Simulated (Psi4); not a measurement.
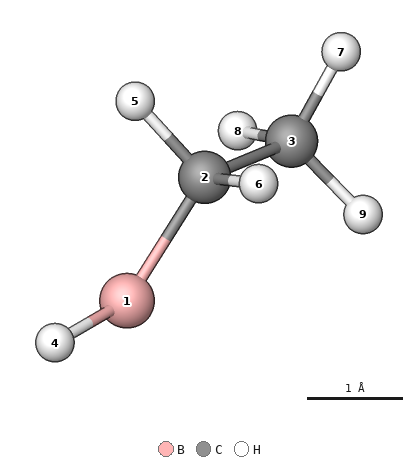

*The structure as given in the input (ball-and-stick view, seen at a tilt; atoms are numbered from 1 in the order of the input).*

Bond lengths as drawn: B–C 1.54 Å, B–H 1.20 Å, C–C 1.52 Å and C–H 1.09 to 1.10 Å.

# Single-point calculation, with input and output: C2H6B

System: C2H6B, multiplicity 2, SMILES [BH]CC.
Method: PBE/def2-SVPD, UKS (Psi4 1.11).

The geometry comes from this level: PBE0-D4/def2-TZVP.

**The program's output**
```
=> Loading Basis Set <=

    Name: DEF2-SVPD
    Role: ORBITAL
    Keyword: BASIS

         ---------------------------------------------------------
                                   SCF
                              UKS Reference
                        1 Threads,   1525 MiB Core
         ---------------------------------------------------------

  ==> Geometry <==

    Molecular point group: c1
    Full point group: C1

    Geometry (in Angstrom), charge = 0, multiplicity = 2:

       Center              X                  Y                   Z               Mass
    ------------   -----------------  -----------------  -----------------  -----------------
         B           -1.228571838713     0.495385810924    -0.575149574452    11.009305360000
         C            0.264228161287     0.324985810924    -0.252149574452    12.000000000000
         C            0.691428161287    -0.753414189076     0.737050425548    12.000000000000
         H           -1.728871838713     1.285285810924    -1.321849574452     1.007825032230
         H            0.767428161287     0.189085810924    -1.224749574452     1.007825032230
         H            0.615328161287     1.319285810924     0.072950425548     1.007825032230
         H            1.775028161287    -0.768114189076     0.877250425548     1.007825032230
         H            0.384028161287    -1.742914189076     0.392550425548     1.007825032230
         H            0.228928161287    -0.592914189076     1.713050425548     1.007825032230

  Running in c1 symmetry.

  Rotational constants: A =      1.36494  B =      0.29265  C =      0.26410 [cm^-1]
  Rotational constants: A =  40919.81819  B =   8773.41263  C =   7917.37755 [MHz]
  Nuclear repulsion =   63.154065235926765

  Charge       = 0
  Multiplicity = 2
  Electrons    = 23
  Nalpha       = 12
  Nbeta        = 11

  ==> Algorithm <==

  SCF Algorithm Type is PK.
  DIIS enabled.
  MOM disabled.
  Fractional occupation disabled.
  Guess Type is SAD.
  Energy threshold   = 1.00e-06
  Density threshold  = 1.00e-06
  Integral threshold = 1.00e-12

  ==> Primary Basis <==

  Basis Set: DEF2-SVPD
    Blend: DEF2-SVPD
    Number of shells: 48
    Number of basis functions: 108
    Number of Cartesian functions: 114
    Spherical Harmonics?: true
    Max angular momentum: 2

  ==> DFT Potential <==

   => LibXC <=

    Version 7.1.2

   => Composite Functional: PBE <=

    PBE GGA Exchange-Correlation Functional

    Deriv               =              1
    GGA                 =           TRUE
    Meta                =          FALSE

    Exchange Hybrid     =          FALSE
    MP2 Hybrid          =          FALSE

   => Exchange Functionals <=

    1.0000     XC_GGA_X_PBE

   => Correlation Functionals <=

    1.0000     XC_GGA_C_PBE

   => LibXC Density Thresholds  <==

    XC_GGA_C_PBE:  1.00E-12
    XC_GGA_X_PBE:  1.00E-15

   => Molecular Quadrature <=

    Radial Scheme          =       TREUTLER
    Pruning Scheme         =           NONE
    Nuclear Scheme         =       TREUTLER

    Blocking Scheme        =         OCTREE
    BS radius alpha        =              1
    Pruning alpha          =              1
    Radial Points          =             99
    Spherical Points       =            590
    Total Points           =         501121
    Total Blocks           =           3559
    Max Points             =            256
    Max Functions          =            108
    Weights Tolerance      =       1.00E-15

  ==> Integral Setup <==

  Using in-core PK algorithm.
   Calculation information:
      Number of atoms:                   9
      Number of AO shells:              48
      Number of primitives:             78
      Number of atomic orbitals:       114
      Number of basis functions:       108

      Integral cutoff                 1.00e-12
      Number of threads:                 1

  Performing in-core PK
  Using 34650882 doubles for integral storage.
  We computed 686677 shell quartets total.
  Whereas there are 692076 unique shell quartets.

  ==> DiskJK: Disk-Based J/K Matrices <==

    J tasked:                  Yes
    K tasked:                   No
    wK tasked:                  No
    Memory [MiB]:             1037
    Schwarz Cutoff:          1E-12

  Cached 6.7% of DFT collocation blocks in 0.098 [GiB].

  Minimum eigenvalue in the overlap matrix is 3.1697181108E-04.
  Reciprocal condition number of the overlap matrix is 3.1539885349E-05.
    Using symmetric orthogonalization.

  ==> Pre-Iterations <==

  SCF Guess: Superposition of Atomic Densities via on-the-fly atomic UHF (no occupation information).

   -------------------------
    Irrep   Nso     Nmo
   -------------------------
     A        108     108
   -------------------------
    Total     108     108
   -------------------------

  ==> Iterations <==

                        Total Energy        Delta E     RMS |[F,P]|

   @UKS iter SAD:  -103.79323753139701   -1.03793e+02   0.00000e+00
   @UKS iter   1:  -103.90226498152964   -1.09027e-01   8.17601e-03 ADIIS/DIIS
   @UKS iter   2:  -103.11166821771153    7.90597e-01   1.29492e-02 ADIIS/DIIS
   @UKS iter   3:  -104.33381227957202   -1.22214e+00   8.29419e-04 ADIIS/DIIS
   @UKS iter   4:  -104.33756687527688   -3.75460e-03   4.60893e-04 ADIIS/DIIS
   @UKS iter   5:  -104.33916882591541   -1.60195e-03   1.31607e-04 ADIIS/DIIS
   @UKS iter   6:  -104.33929750185180   -1.28676e-04   2.24913e-05 DIIS
   @UKS iter   7:  -104.33930039030628   -2.88845e-06   1.08515e-05 DIIS
   @UKS iter   8:  -104.33930112711380   -7.36808e-07   2.01788e-06 DIIS
   @UKS iter   9:  -104.33930115679279   -2.96790e-08   3.17321e-07 DIIS
  Energy and wave function converged.

  ==> Post-Iterations <==

   Electrons on quadrature grid:
      Nalpha   =   11.9999998291 ; deviation = -1.709e-07
      Nbeta    =   10.9999998188 ; deviation = -1.812e-07
      Ntotal   =   22.9999996479 ; deviation = -3.521e-07

   @Spin Contamination Metric:   1.811045917E-03
   @S^2 Expected:                7.500000000E-01
   @S^2 Observed:                7.518110459E-01
   @S   Expected:                5.000000000E-01
   @S   Observed:                5.000000000E-01

    Orbital Energies [Eh]
    ---------------------

    Alpha Occupied:

       1A     -9.895937     2A     -9.891775     3A     -6.542267
       4A     -0.691344     5A     -0.567653     6A     -0.421145
       7A     -0.403914     8A     -0.379865     9A     -0.334220
      10A     -0.314285    11A     -0.291200    12A     -0.155962

    Alpha Virtual:

      13A     -0.095702    14A      0.004266    15A      0.034109
      16A      0.040977    17A      0.063270    18A      0.072392
      19A      0.093294    20A      0.094902    21A      0.108678
      22A      0.136000    23A      0.136792    24A      0.137983
      25A      0.158826    26A      0.165262    27A      0.170385
      28A      0.178108    29A      0.211728    30A      0.219364
      31A      0.229155    32A      0.266717    33A      0.275983
      34A      0.278866    35A      0.284089    36A      0.314499
      37A      0.317184    38A      0.323153    39A      0.328244
      40A      0.333426    41A      0.343991    42A      0.355776
      43A      0.375608    44A      0.377300    45A      0.388996
      46A      0.407563    47A      0.412581    48A      0.421464
      49A      0.433270    50A      0.445724    51A      0.461803
      52A      0.461907    53A      0.464506    54A      0.493822
      55A      0.519671    56A      0.530106    57A      0.542779
      58A      0.585950    59A      0.597100    60A      0.607236
      61A      0.676418    62A      0.794287    63A      0.850304
      64A      0.856656    65A      0.862801    66A      0.910340
      67A      0.950973    68A      0.951983    69A      0.980829
      70A      0.982680    71A      0.988136    72A      1.096854
      73A      1.120531    74A      1.157951    75A      1.203979
      76A      1.215842    77A      1.254979    78A      1.295834
      79A      1.455645    80A      1.511731    81A      1.540287
      82A      1.541164    83A      1.581463    84A      1.620071
      85A      1.734251    86A      1.749188    87A      1.787820
      88A      1.829893    89A      1.903455    90A      1.911220
      91A      1.933912    92A      1.944039    93A      2.028527
      94A      2.032733    95A      2.147167    96A      2.173941
      97A      2.286718    98A      2.356152    99A      2.378305
     100A      2.455379   101A      2.560544   102A      2.563842
     103A      2.642379   104A      2.778923   105A      2.914048
     106A      2.976183   107A      3.033033   108A      3.078867

    Beta Occupied:

       1A     -9.895684     2A     -9.891240     3A     -6.531857
       4A     -0.689246     5A     -0.564872     6A     -0.407795
       7A     -0.402965     8A     -0.374907     9A     -0.329140
      10A     -0.313415    11A     -0.285507

    Beta Virtual:

      12A     -0.074440    13A     -0.071825    14A      0.012013
      15A      0.037273    16A      0.052535    17A      0.064951
      18A      0.076593    19A      0.098734    20A      0.105046
      21A      0.127738    22A      0.139883    23A      0.140172
      24A      0.146497    25A      0.168136    26A      0.180654
      27A      0.180803    28A      0.190259    29A      0.220271
      30A      0.232490    31A      0.236030    32A      0.278089
      33A      0.282542    34A      0.291316    35A      0.293680
      36A      0.320709    37A      0.323090    38A      0.327260
      39A      0.334552    40A      0.343724    41A      0.346052
      42A      0.366628    43A      0.376925    44A      0.383695
      45A      0.396368    46A      0.417715    47A      0.422033
      48A      0.433267    49A      0.443304    50A      0.453959
      51A      0.463193    52A      0.467658    53A      0.469040
      54A      0.499376    55A      0.524792    56A      0.535102
      57A      0.552466    58A      0.597553    59A      0.612681
      60A      0.635375    61A      0.693163    62A      0.796971
      63A      0.855117    64A      0.862047    65A      0.864914
      66A      0.914936    67A      0.954644    68A      0.956209
      69A      0.990418    70A      0.992365    71A      0.994337
      72A      1.102667    73A      1.127051    74A      1.174558
      75A      1.228951    76A      1.248883    77A      1.276772
      78A      1.329105    79A      1.474587    80A      1.524466
      81A      1.541065    82A      1.543806    83A      1.584360
      84A      1.620317    85A      1.749621    86A      1.750599
      87A      1.791056    88A      1.834512    89A      1.912433
      90A      1.920720    91A      1.940381    92A      1.944999
      93A      2.036736    94A      2.038538    95A      2.153672
      96A      2.178257    97A      2.292002    98A      2.358436
      99A      2.381528   100A      2.456889   101A      2.562215
     102A      2.568382   103A      2.657492   104A      2.781158
     105A      2.917003   106A      2.977195   107A      3.034725
     108A      3.079679

    Final Occupation by Irrep:
              A
    DOCC [    11 ]
    SOCC [     1 ]
    NA   [    12 ]
    NB   [    11 ]

  @UKS Final Energy:  -104.33930115679279

   => Energetics <=

    Nuclear Repulsion Energy =             63.1540652359267654
    One-Electron Energy =                -263.3177947073884297
    Two-Electron Energy =                 112.7195408173586770
    DFT Exchange-Correlation Energy =     -16.8951125026897948
    Empirical Dispersion Energy =           0.0000000000000000
    VV10 Nonlocal Energy =                  0.0000000000000000
    Total Energy =                       -104.3393011567927857

  UHF NO Occupations:
  HONO-2 :   10  A 1.9998151
  HONO-1 :   11  A 1.9994520
  HONO-0 :   12  A 1.0000000
  LUNO+0 :   13  A 0.0005480
  LUNO+1 :   14  A 0.0001849
  LUNO+2 :   15  A 0.0001239
  LUNO+3 :   16  A 0.0000442

Computation Completed

Properties will be evaluated at   0.000000,   0.000000,   0.000000 [a0]

Properties computed using the SCF density matrix

 Multipole Moments:

 ------------------------------------------------------------------------------------
     Multipole            Electronic (a.u.)      Nuclear  (a.u.)        Total (a.u.)
 ------------------------------------------------------------------------------------

 L = 1.  Multiply by 2.5417464519 to convert [e a0] to [Debye]
 Dipole X            :         -2.6046078            3.0858239            0.4812161
 Dipole Y            :          0.8813193           -0.7633102            0.1180091
 Dipole Z            :         -1.0723766            1.0258563           -0.0465202
 Magnitude           :                                                    0.4976537

 ------------------------------------------------------------------------------------

	total time  =         34 seconds =       0.57 minutes
```

**Standard output**
```
E = -104.339301157
```

This output came from the following input.

**The input (calc.py)**
```python
import psi4

psi4.set_memory(1600000000)
psi4.set_num_threads(1)
psi4.core.set_output_file('psi4.out', False)

mol = psi4.geometry("""
0 2
B     -1.415300     0.517300    -0.623600
C      0.077500     0.346900    -0.300600
C      0.504700    -0.731500     0.688600
H     -1.915600     1.307200    -1.370300
H      0.580700     0.211000    -1.273200
H      0.428600     1.341200     0.024500
H      1.588300    -0.746200     0.828800
H      0.197300    -1.721000     0.344100
H      0.042200    -0.571000     1.664600
units angstrom
symmetry c1
""")

options = {'basis': 'def2-SVPD', 'reference': 'uks', 'puream': True, 'scf_type': 'pk', 'dft_radial_points': 99, 'dft_spherical_points': 590, 'maxiter': 100}
psi4.set_options(options)

result = psi4.energy('pbe')
print('E =', round(result, 9))
```

Command:
```bash
python calc.py
```

**Key numbers**

| quantity | value |
| --- | --- |
| outcome | converged |
| total energy | −104.339301 hartree |
| basis functions | 108 |
| ⟨S²⟩ | 0.752 |
| dipole moment | 1.26 D |
| hardware | 1 thread of AMD EPYC (Zen 3), 24 GiB of memory available, shared host |
| wall time | 35 s |
| peak memory | 0.6 GiB |
